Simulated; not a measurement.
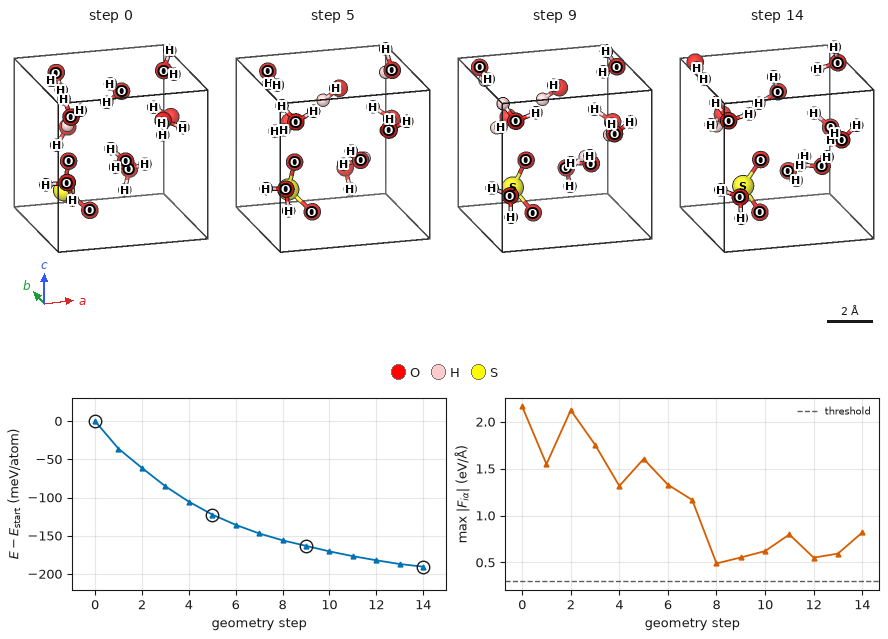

Frames of a relaxation of an amorphous cell of composition H₂₀SO₁₂, marked on the history of the run. The picture is a ball-and-stick view of the cell of the calculation (origin shifted), seen from a free direction.

The cell holds 10 H2O + 1 SO2. The run prepares the start of a later molecular dynamics calculation, from a guessed geometry.

Computed with an electronic-structure code, DFT PBE, scalar-relativistic, plane waves, PAW. Settings: plane-wave cutoff 420 eV; k-point mesh 1 × 1 × 1; occupations fermi dirac; smearing width 0.02 eV; no spin polarisation; atoms relaxed in a fixed cell; force threshold 0.3 eV/Å; at most 15 steps.

Describe the path.

Answer. The relaxation stopped without meeting its thresholds, so the last structure isn't shown to be converged. It used up its limit of 15 steps. The energy falls by 190 meV per atom in 14 geometry steps. Largest force component: 2.2 eV/Å at the start, 0.82 eV/Å at the end. The largest move is that of an H atom, 2.27 Å roughly along [2 −1 0]. By element the largest moves are H 2.27 Å, O 1.41 Å, S 0.64 Å. The lattice vectors keep their values. Some distances before and after: H–O 0.969 → 1.006 Å, O–S 1.477 → 1.458 Å, H–O 0.969 → 0.981 Å. Among the angles between lasting bonds that change: H–O–H 104.0° → 108.7°, O–S–O 119.8° → 116.6°, H–O–H 104.0° → 106.7°. From step 0 to 5: an H atom moves most (0.83 Å), energy −122 meV per atom. From step 5 to 9: an H atom moves most (0.77 Å), energy −40.9 meV per atom. From step 9 to 14: an H atom moves most (0.86 Å), energy −27.2 meV per atom.

Limits of the set-up: the periodic images lie only 7.0 Å apart, so the values are limited by the cell's size.

Time and hardware: a run of the PBE relaxation behind this (33 atoms in its input) lasted 16 s of wall time on one thread of AMD EPYC 9R45 (Zen 5). The command was `dft run input.yaml --threads 1 --pin off --max-ram 3072MiB --backend cpu --events-out ev --progress --plain --runs-dir out`. The host was shared, and the program was a development build.
